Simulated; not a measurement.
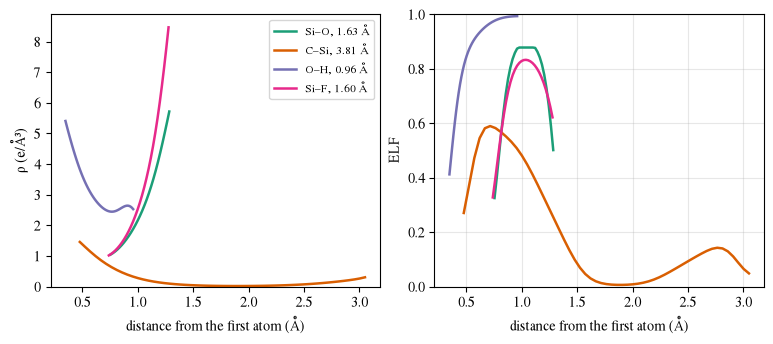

Figure 1: FH3OSi···CH4. Total electron density and ELF along straight lines between neighbouring atoms. The curves leave out the atomic cores.

The product side of a reaction path; geometry: PBE0-D4/def2-TZVP.

Theory: RKS PBE0-D4/def2-TZVPP.

```xyz
11

Si   -0.9733    1.4649    0.0651
C     0.7325   -1.9404   -0.0994
H    -1.5232    0.5086   -0.9119
H    -1.7518    2.7216    0.1708
O     0.5671    1.7536   -0.3843
H     0.2305   -1.7035    0.8384
F    -1.0306    0.7937    1.5127
H     1.4599   -2.7344    0.0683
H     1.2416   -1.0520   -0.4723
H    -0.0031   -2.2730   -0.8318
H     1.0505    2.4608    0.0444
```

### Compare the contacts.

Si–O (1.63 Å): ρ is about 1.2 e/Å³ halfway; the ELF peaks at about 0.90 between the atoms (a shared but strongly polarised pair).
C2···Si1 (3.81 Å): the density falls to about 0.02 e/Å³ on the way; the ELF dips to about 0 between them (a weak contact between the two molecules).
O–H (0.96 Å): the density is about 3.8 e/Å³ at the midpoint; the ELF climbs to about 1 towards the hydrogen, as it does in any bond to H (an ordinary covalent bond to hydrogen).
Si–F (1.60 Å): ρ is about 1.2 e/Å³ halfway; the ELF peaks at about 0.85 in the valence shell of F, 0.6 Å from its nucleus, and is about 0.50 at the midpoint.

Time and hardware: the PBE0-D4/def2-TZVPP run behind this (11 atoms in its input) took 1.6 s of wall time on 4 threads of Arm Neoverse V2. Command: `dft run in.yaml --threads 4 --pin off --events-out ev --progress --plain --max-ram 9574MiB`. The host was shared, and the program was a development build.
